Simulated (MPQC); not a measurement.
# CH2Cl2 (dichloromethane): HF/STO-3G

What is the energy change on altering one bond length of CH2Cl2 (dichloromethane) at HF/STO-3G? 

The calculation is run with MPQC 2.3.1.

6 further runs of the same task are left out: 3 that didn't finish, 3 set aside as unsound or not needed. Runs told in other sessions of the task aren't counted.

## 1. The molecule

The species is CH2Cl2 (5 atoms), meant as a singlet with charge 0. SMILES: `ClCCl`. The shape is that of a PBE0-D4/def2-TZVP optimisation.

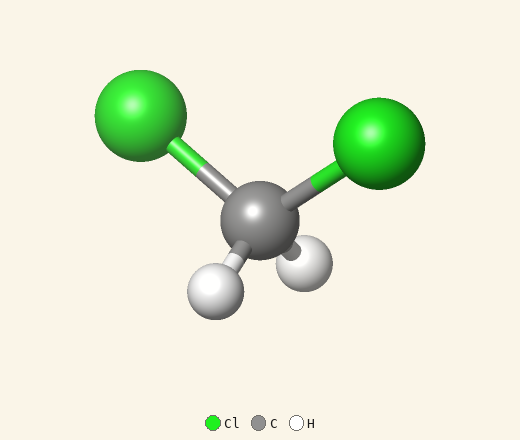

Viewed from a chosen angle; chlorine green, carbon grey, hydrogen white.

## 2. A single-point energy at HF/STO-3G

input.in

```
% CH2Cl2
molecule<Molecule>: (
  symmetry = c1
  unit = angstrom
  { atoms geometry } = {
    Cl [ 1.630750      -0.338670       0.265360 ]
    C  [ -0.101090      -0.082670       0.062890 ]
    Cl [ -0.474220       1.284450      -0.984760 ]
    H  [ -0.525010      -0.976700      -0.384090 ]
    H  [ -0.530410       0.113600       1.040610 ]
  }
)
basis<GaussianBasisSet>: (
  name = "STO-3G"
  molecule = $:molecule
  basisdir = "."
  puream = yes
)
mpqc: (
  checkpoint = no
  savestate = no
  restart = no
  do_energy = yes
  do_gradient = no
  optimize = no
  mole<CLHF>: (
    molecule = $:molecule
    basis = $:basis
    total_charge = 0
    memory = 1000000000
    print_evals = yes
    print_npa = yes
    maxiter = 120
    value_accuracy = 1e-08
    guess_wavefunction<CLHF>: (
      molecule = $:molecule
      total_charge = 0
      memory = 1000000000
      value_accuracy = 1e-3
      basis<GaussianBasisSet>: (
        name = "STO-2G"
        molecule = $:molecule
      )
    )
  )
)
```

The basis set STO-3G is read from a file made from the Basis Set Exchange's data (not shown).

Command:

```console
mpqc input.in > input.out
```

What it wrote:

```text
MPQC: Massively Parallel Quantum Chemistry
[...]
      CLSCF::init: total charge = 0
[...]
      nbasis = 25
[...]
      iter     1 energy = -921.5151653554 delta = 5.20122e-01
[...]
  LUMO is    22   A =   0.316074
  total scf energy = -947.7108582298
Value of the MolecularEnergy: -947.7108582298
[...]
      symmetry = c1
[...]
```

Run time: 0.26 s. Hardware: 1 thread of Arm Neoverse N1, shared host.

## 3. The distorted shape, same level

input.in

```
% emacs should use -*- KeyVal -*- mode
molecule<Molecule>: (
  symmetry = c1
  unit = bohr
  { atoms geometry } = {
    Cl [ 3.43422763    -1.93173852     1.49134540 ]
    C  [ 0.16152434    -1.44796863     1.10873255 ]
    Cl [ -0.89614592     2.42725872    -1.86092670 ]
    H  [ -0.63956836    -3.13744048     0.26406277 ]
    H  [ -0.64977288    -1.07707208     2.95635558 ]
  }
)
basis<GaussianBasisSet>: (
  name = "STO-3G"
  molecule = $:molecule
  basisdir = "."
  puream = yes
)
mpqc: (
  checkpoint = no
  savestate = no
  restart = no
  do_energy = yes
  do_gradient = no
  optimize = no
  mole<CLHF>: (
    molecule = $:molecule
    basis = $:basis
    total_charge = 0
    memory = 1000000000
    print_evals = yes
    print_npa = yes
    maxiter = 120
    value_accuracy = 1e-08
    guess_wavefunction<CLHF>: (
      molecule = $:molecule
      total_charge = 0
      memory = 1000000000
      value_accuracy = 1e-3
      basis<GaussianBasisSet>: (
        name = "STO-3G"
        molecule = $:molecule
      )
    )
  )
)
```

The basis set STO-3G is read from a file made from the Basis Set Exchange's data (not shown).

Command:

```console
mpqc input.in > input.out
```

What it wrote:

```text
MPQC: Massively Parallel Quantum Chemistry
[...]
      CLSCF::init: total charge = 0
[...]
      nbasis = 25
[...]
      iter     1 energy = -947.0132904887 delta = 5.17701e-01
[...]
  LUMO is    22   A =   0.032862
  total scf energy = -947.5598632166
Value of the MolecularEnergy: -947.5598632166
[...]
      symmetry = c1
[...]
```

Wall time 0.26 s (1 thread of Arm Neoverse N1, shared host).

## 4. Summary of results

At HF/STO-3G:

| quantity | value |
| --- | --- |
| first shape: total energy | -947.71086 Eh |
| first shape: HOMO energy | -10.87 eV |
| first shape: LUMO energy | 8.60 eV |
| first shape: HOMO–LUMO gap | 19.47 eV |
| distorted shape: total energy | -947.55986 Eh |
| distorted shape: HOMO energy | -8.87 eV |
| distorted shape: LUMO energy | 0.89 eV |
| distorted shape: HOMO–LUMO gap | 9.76 eV |
| energy change with the C2–Cl3 bond stretched from 1.762 to 2.643 Å | 4.109 eV |

In words: One bond (distorted shape) is far stretched, which a spin-restricted single reference describes badly; a broken-symmetry solution may lie lower. With the C2–Cl3 bond stretched from 1.762 to 2.643 Å the energy rises by 4.11 eV (95 kcal/mol). The first shape isn't relaxed at this level, so the change isn't measured from a minimum. A restricted reference can't describe the breaking bond well at this length. The minimal basis adds a large error of its own.
